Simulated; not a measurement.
# Geometry relaxation, with input and output: GdAg2 (part 1 of 2)

System: GdAg2 (3 atoms in the cell).
Method: DFT r2SCAN+U, scalar-relativistic, plane waves, PAW, Ueff = 4 eV on Gd f.

The run did not end well. It belongs to a series of runs on one base structure; here: volume × 0.96. Figures and captions count atoms from 1; the log counts them from 0 in places.

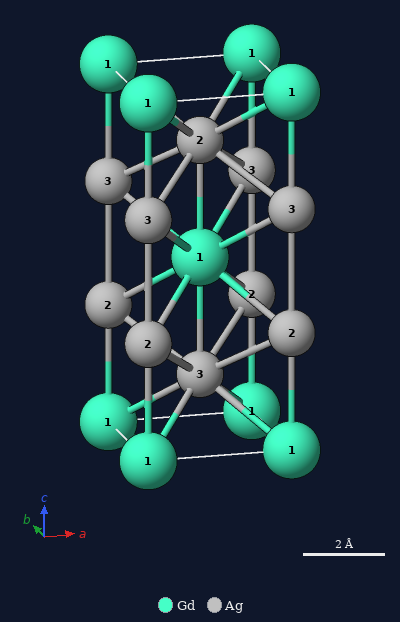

*The structure as given in the input (ball-and-stick view of the cell 2 times as large as that of the calculation, set on its symmetry axes, seen slightly off an axis; atoms are numbered from 1 in the order of the input). An atom can appear more than once, as a periodic image.*

Near neighbours in the periodic cell (some may lie outside the picture): Gd has 10 Ag at 3.02 to 3.06 Å; Ag has 5 Ag at 2.97 to 3.19 Å and 5 Gd at 3.02 to 3.06 Å.

Outcome:

| quantity | value |
| --- | --- |
| outcome | stopped at the time limit |
| space group (tolerance 0.01 Å) | I4/mmm (139) |
| final cell | a = 5.309 Å, b = 5.309 Å, c = 5.309 Å, α = 139.39°, β = 139.39°, γ = 58.78° |
| hardware | 4 threads of Arm Neoverse V1, 24 GiB of memory available, shared host |
| wall time | 60 s (CPU time 3.9 min) |
| peak memory | 1 GiB |

The run was cut off by its time limit, so the output is incomplete.

The input:
```yaml
crystal:
  lattice:
    - [-1.8453470422, 1.8453470422, 4.610723889]
    - [1.8453470422, -1.8453470422, 4.610723889]
    - [1.8453470422, 1.8453470422, -4.610723889]
  atoms:
    - { symbol: Gd, position: [0.0, 0.0, 0.0], spin: 7.87 }
    - { symbol: Ag, position: [0.3269656712, 0.3269656712, 0.0] }
    - { symbol: Ag, position: [0.6730343288, 0.6730343288, 0.0] }
basis:
  ecutwfc: 500
  ecutrho_ratio: 4
kpoints:
  mp_grid: { grid: [10, 10, 10] }
hamiltonian:
  xc: r2scan
  hubbard:
    sites:
      - { species: Gd, l: f, u_eff: 4.0, starting_ns: start.occupation_matrices }
    ns_hold: { iters: 6 }
scf:
  occupations: { method: gaussian, width: 0.05 }
  lower_state_search: "off"
output:
  forces: true
  stress: true
  eigenvalues: true
  populations: true
magnetization:
  spin_polarized: true
relax:
  f_tol: 0.01
  max_steps: 40
  cell: { stress_tol: 0.1, fix: [volume] }
```

Launched with:
```bash
dft run input.yaml --threads 4 --pin off --max-ram 6144MiB --backend cpu --events-out ev --progress --plain --runs-dir out
```

What the program printed:
```
basis.fft_grid_basis auto: the FFT boxes are laid along the combinations [[1, 0, 1], [0, 1, 1], [0, 0, 1]] of the cell's own vectors, 3.691, 3.691 and 5.298 Å long. The dense box has 27×27×40 points. Along the cell's own vectors, as sized, it would have 40×40×40, 2.19 times as many. Of the 16 symmetry operations that the crystal satisfies within crystal.symmetry.tolerance (time reversal apart; of a slab, those that keep its plane) the dense box along the cell's own vectors carries 16, and the one as laid loses 12 of those. basis.fft_grid_basis: typed keeps the cell's own vectors: state it where this run's energies or levels are differenced outside the engine with another run's, or held beside a run that keeps those vectors.
Gd: projections on atomic orbitals take those of the free atom [Kr 4d10] 4f7 5s2 5p6 5d1 6s2, of charge +0.00 (hamiltonian.pseudopotentials.projection_atoms); the dataset's partial waves leave at most 2.5e-4 of an orbital's norm unspanned inside its sphere
Ag: projections on atomic orbitals take those of the free atom [Ar 3d10] 4s2 4p6 4d10 5s1, of charge +0.00 (hamiltonian.pseudopotentials.projection_atoms); the dataset's partial waves leave at most 1.2e-5 of an orbital's norm unspanned inside its sphere
hamiltonian.hubbard.sites[].starting_ns: atoms 0 take their starting occupation matrices from start.occupation_matrices, whose run converged (SHA-256 )
Engine: dft, aarch64-unknown-linux-gnu
Pseudopotentials: kind: paw
Pseudopotential: Gd, paw, valence charge 18, recommended cutoff 500 eV (meta_gga), Gd.paw
Pseudopotential: Ag, paw, valence charge 19, recommended cutoff 500 eV (meta_gga), Ag.paw
Functional definition: r2SCAN
  parameter k0 = 0.174
  parameter k1 = 0.065
  parameter a1 = 4.9479
  exchange = r2scan_x(k0 = k0, k1 = k1, a1 = a1)
  correlation = r2scan_c
Crystal: 3 atoms, lattice volume = 62.804 Å³
Basis set: ecut = 500 eV, 1637 PW (Γ), FFT grids on a1+a3, a2+a3, a3, exchange–correlation on 108×108×160 points (64 copies of the dense FFT grid, shifted against one another)
Bands: 39, of which v1, the nominal top of the filled ones, is band 28 counted from 1 (27 counted from 0)
Symmetry: 16 space group operations
Space group: I4/mmm (ITA 139), of the structure as read, at distance tolerance 4.0e-5 Å
Magnetic group: BNS 139.531 (UNI 1191), of the structure as read, at distance tolerance 4.0e-5 Å
k-points: 102 of 1000
Non-local potential: Gd, projectors of the file, l = 0: 3, l = 1: 2, l = 2: 2, l = 3: 3
Non-local potential: Ag, projectors of the file, l = 0: 3, l = 1: 2, l = 2: 2, l = 3: 1
PAW form: soft (Blöchl's): semilocal exchange-correlation on the pseudo side does not see the compensation charge
PAW frozen core: Gd, regenerated for the run's functional (the file was generated under x = pbe(κ = 0.804, μ = 0.2195149727645171), c = pbe(β = 0.06672455060314922))
PAW frozen core: Ag, regenerated for the run's functional (the file was generated under x = pbe(κ = 0.804, μ = 0.2195149727645171), c = pbe(β = 0.06672455060314922))
PAW one-centre angular grid: Gd, 2702 points (default); XC on 224 Gauss nodes
PAW one-centre angular grid: Ag, 590 points (default); XC on 160 Gauss nodes
Initial density: superposition of atomic densities (chi_scale 0.1, normalization cell, long waves kept (reshape's long-wave potential 0.00 eV rms))
Starting moments: Σ|m| = 7.87 μB on 1 of 3 sites
Initial wavefunctions: pseudopotential atomic-orbital guess
Functional: x = r2scan, c = r2scan; τ floored in thin density (d = 2e-4 eV/Å³)
SCF iter   1: F=—  HF=-24552.802881 eV  |F-HF|=—  |Δ(HF+E_count)|=         —  Δρ=2.03e-1 (↑1.73e-1 ↓2.03e-1)  dr2=1.68e1  dr2_τ=5.51e-1  dr2_m=1.76e1  M=8.078 μB ∫|m|=8.386 μB  β_m=1.00  ethr=3.10e-3  ⟨swp⟩=5.7  Hψ=26726  notcnv=0  defer=3
preconditioner: auto → Kerker (q_TF=auto, 2.677 Å⁻¹)  [metal: Δε(μ)=0.001 eV  Ē_g=10.627 eV  σ=0.050 eV  W_gap=0.01  n_scr=22 (ndim 8)  ℏωp=28.9 eV  f_vac=0.000  D(μ)=1.25/eV (n_scr^D=10)]
spin=Collinear: Kerker preconditioning applied to the charge; magnetization (m = ρ↑ − ρ↓) channel mixes plain (no charge-response kernel on spin).
SCF iter   2: F=—  HF=-24545.515490 eV  |F-HF|=—  |Δ(HF+E_count)|=    7.29e0  Δρ=4.34e-2 (↑2.53e-2 ↓4.34e-2)  dr2=3.29e0  dr2_τ=7.49e-2  dr2_m=2.06e-1  M=7.740 μB ∫|m|=7.883 μB  β_m=0.30  ethr=3.10e-3  ⟨swp⟩=3.4  Hψ=19189  notcnv=0  defer=512  κ⁻¹=1.0e0(r=1)
SCF iter   3: F=—  HF=-24549.425218 eV  |F-HF|=—  |Δ(HF+E_count)|=    3.91e0  Δρ=2.20e-2 (↑1.28e-2 ↓2.20e-2)  dr2=4.05e-1  dr2_τ=1.18e-2  dr2_m=1.17e-1  M=7.634 μB ∫|m|=7.750 μB  β_m=0.30  ethr=3.10e-3  ⟨swp⟩=2.0  Hψ=14572  notcnv=0  defer=519  κ⁻¹=7.2e-3(r=2)
SCF iter   4: F=—  HF=-24552.088957 eV  |F-HF|=—  |Δ(HF+E_count)|=    2.66e0  Δρ=1.33e-2 (↑1.23e-2 ↓1.33e-2)  dr2=9.36e-2  dr2_τ=5.03e-3  dr2_m=6.11e-2  M=7.539 μB ∫|m|=7.644 μB  β_m=0.30  ethr=7.22e-4  ⟨swp⟩=2.3  Hψ=14322  notcnv=0  defer=508  κ⁻¹=2.8e-3(r=3)
SCF iter   5: F=—  HF=-24553.462574 eV  |F-HF|=—  |Δ(HF+E_count)|=    1.37e0  Δρ=9.70e-3 (↑9.70e-3 ↓7.21e-3)  dr2=2.71e-2  dr2_τ=2.14e-3  dr2_m=3.71e-2  M=7.449 μB ∫|m|=7.554 μB  β_m=0.30  ethr=1.67e-4  ⟨swp⟩=2.6  Hψ=16494  notcnv=0  defer=510  κ⁻¹=3.4e-5(r=4)
SCF iter   6: F=—  HF=-24554.094121 eV  |F-HF|=—  |Δ(HF+E_count)|=   6.32e-1  Δρ=6.04e-3 (↑6.04e-3 ↓5.73e-3)  dr2=1.56e-2  dr2_τ=1.07e-3  dr2_m=1.66e-2  M=7.441 μB ∫|m|=7.542 μB  β_m=0.30  ethr=4.84e-5  ⟨swp⟩=2.5  Hψ=14010  notcnv=0  defer=510  κ⁻¹=1.5e-5(r=5)
SCF iter   7: F=—  HF=-24554.426172 eV  |F-HF|=—  |Δ(HF+E_count)|=   3.32e-1  Δρ=4.60e-3 (↑4.00e-3 ↓4.60e-3)  dr2=2.04e-2  dr2_τ=5.17e-4  dr2_m=7.02e-3  M=7.431 μB ∫|m|=7.525 μB  β_m=0.30  ethr=2.78e-5  ⟨swp⟩=2.0  Hψ=14035  notcnv=0  defer=505  κ⁻¹=7.5e-6(r=6)
Mixer restart at iter 7: flushing history
SCF iter   8: F=-24554.759850 eV  HF=-24554.594171 eV  |F-HF|=1.66e-1  |Δ(HF+E_count)|=         —  Δρ=2.63e-3 (↑2.63e-3 ↓2.35e-3)  dr2=5.86e-4  dr2_τ=3.70e-4  dr2_m=3.49e-3  M=7.421 μB ∫|m|=7.504 μB  β_m=1.20  ethr=2.78e-5  ⟨swp⟩=2.4  Hψ=14314  notcnv=0  defer=505
Mixer restart at iter 8: flushing history
spin-set hold released at iteration 8 (site moments contracting): the magnetisation degrees of freedom join the quasi-Newton model from the next iteration; the mixer history was flushed
SCF iter   9: F=-24554.766619 eV  HF=-24554.678018 eV  |F-HF|=8.86e-2  |Δ(HF+E_count)|=   8.38e-2  Δρ=5.70e-4 (↑4.65e-4 ↓5.70e-4)  dr2=3.72e-4  dr2_τ=6.27e-5  dr2_m=9.31e-5  M=7.391 μB ∫|m|=7.461 μB  β_m=1.20  ethr=1.05e-6  ⟨swp⟩=2.5  Hψ=16592  notcnv=0  defer=505  κ⁻¹=1.0e0(r=1)
SCF iter  10: F=-24554.769534 eV  HF=-24554.723538 eV  |F-HF|=4.60e-2  |Δ(HF+E_count)|=   4.55e-2  Δρ=5.13e-4 (↑3.23e-4 ↓5.13e-4)  dr2=2.73e-4  dr2_τ=4.58e-5  dr2_m=5.04e-5  M=7.381 μB ∫|m|=7.449 μB  β_m=1.20  ethr=6.64e-7  ⟨swp⟩=2.0  Hψ=13481  notcnv=0  defer=505  κ⁻¹=1.6e-2(r=2)
SCF iter  11: F=-24554.771634 eV  HF=-24554.758620 eV  |F-HF|=1.30e-2  |Δ(HF+E_count)|=   3.51e-2  Δρ=3.76e-4 (↑2.02e-4 ↓3.76e-4)  dr2=1.59e-4  dr2_τ=1.59e-5  dr2_m=1.96e-5  M=7.373 μB ∫|m|=7.440 μB  β_m=1.20  ethr=4.88e-7  ⟨swp⟩=2.5  Hψ=14141  notcnv=0  defer=505  κ⁻¹=6.0e-3(r=3)
SCF iter  12: F=-24554.772329 eV  HF=-24554.771585 eV  |F-HF|=7.44e-4  |Δ(HF+E_count)|=   1.30e-2  Δρ=1.32e-4 (↑9.88e-5 ↓1.32e-4)  dr2=3.41e-5  dr2_τ=2.24e-6  dr2_m=1.44e-6  M=7.368 μB ∫|m|=7.434 μB  β_m=1.20  ethr=2.83e-7  ⟨swp⟩=3.0  Hψ=16925  notcnv=0  defer=505  κ⁻¹=5.6e-4(r=4)
SCF iter  13: F=-24554.772327 eV  HF=-24554.771329 eV  |F-HF|=9.97e-4  |Δ(HF+E_count)|=   2.56e-4  Δρ=1.18e-4 (↑7.12e-5 ↓1.18e-4)  dr2=2.08e-5  dr2_τ=1.36e-6  dr2_m=1.26e-6  M=7.368 μB ∫|m|=7.434 μB  β_m=1.20  ethr=6.09e-8  ⟨swp⟩=2.0  Hψ=9566  notcnv=0  defer=505  κ⁻¹=4.2e-4(r=5)
SCF iter  14: F=-24554.772386 eV  HF=-24554.771994 eV  |F-HF|=3.93e-4  |Δ(HF+E_count)|=   6.64e-4  Δρ=5.92e-5 (↑2.11e-5 ↓5.92e-5)  dr2=2.31e-6  dr2_τ=2.56e-7  dr2_m=4.55e-7  M=7.370 μB ∫|m|=7.436 μB  β_m=1.20  ethr=3.71e-8  ⟨swp⟩=2.1  Hψ=11545  notcnv=0  defer=505  κ⁻¹=1.2e-4(r=6)
SCF iter  15: F=-24554.772407 eV  HF=-24554.772401 eV  |F-HF|=6.14e-6  |Δ(HF+E_count)|=   4.08e-4  Δρ=1.34e-5 (↑1.34e-5 ↓1.15e-5)  dr2=1.69e-7  dr2_τ=8.49e-9  dr2_m=9.96e-9  M=7.371 μB ∫|m|=7.437 μB  β_m=1.20  ethr=4.12e-9  ⟨swp⟩=3.0  Hψ=14262  notcnv=0  defer=505  κ⁻¹=3.3e-5(r=7)
SCF iter  16: F=-24554.772408 eV  HF=-24554.772411 eV  |F-HF|=2.90e-6  |Δ(HF+E_count)|=   9.92e-6  Δρ=8.87e-6 (↑8.87e-6 ↓7.55e-6)  dr2=8.31e-8  dr2_τ=2.48e-9  dr2_m=8.57e-10  M=7.371 μB ∫|m|=7.437 μB  β_m=1.20  ethr=1.79e-10  ⟨swp⟩=11.7  Hψ=36539  notcnv=0  κ⁻¹=3.2e-6(r=8)
SCF iter  17: F=-24554.772409 eV  HF=-24554.772407 eV  |F-HF|=1.21e-6  |Δ(HF+E_count)|=   3.90e-6  Δρ=5.94e-6 (↑5.94e-6 ↓2.94e-6)  dr2=3.01e-8  dr2_τ=1.53e-9  dr2_m=2.90e-9  M=7.371 μB ∫|m|=7.437 μB  β_m=1.20  ethr=1.48e-10  ⟨swp⟩=5.4  Hψ=30221  notcnv=0  κ⁻¹=1.9e-5(r=8)
SCF iter  18: F=-24554.772409 eV  HF=-24554.772408 eV  |F-HF|=8.79e-7  |Δ(HF+E_count)|=   3.13e-7  Δρ=3.56e-6 (↑3.56e-6 ↓2.43e-6)  dr2=1.04e-8  dr2_τ=1.92e-9  dr2_m=2.37e-9  M=7.371 μB ∫|m|=7.437 μB  β_m=1.20  ethr=5.38e-11  ⟨swp⟩=4.4  Hψ=23915  notcnv=0  κ⁻¹=6.4e-6(r=8)
SCF iter  19: F=-24554.772409 eV  HF=-24554.772408 eV  |F-HF|=2.62e-7  |Δ(HF+E_count)|=   6.93e-7  Δρ=1.52e-6 (↑1.13e-6 ↓1.52e-6)  dr2=3.45e-9  dr2_τ=3.26e-10  dr2_m=2.71e-10  M=7.371 μB ∫|m|=7.437 μB  β_m=1.20  ethr=1.86e-11  ⟨swp⟩=4.6  Hψ=24920  notcnv=0  κ⁻¹=4.2e-6(r=8)
SCF iter  20: F=-24554.772409 eV  HF=-24554.772409 eV  |F-HF|=6.26e-9  |Δ(HF+E_count)|=   2.74e-7  Δρ=9.37e-7 (↑9.37e-7 ↓7.60e-7)  dr2=1.20e-9  dr2_τ=2.01e-11  dr2_m=3.33e-11  M=7.371 μB ∫|m|=7.437 μB  ethr=6.16e-12  ⟨swp⟩=4.6  Hψ=24531  notcnv=0
SCF 1 converged in 20 iterations: F = -24554.772409 eV  dr2 = 1.20e-9
  greatest PAW one-centre occupation: 1.000 electrons in one spin orbital (limit 2), on the Ag atom at site 2 (counted from 0), in its partial waves of l = 0
```
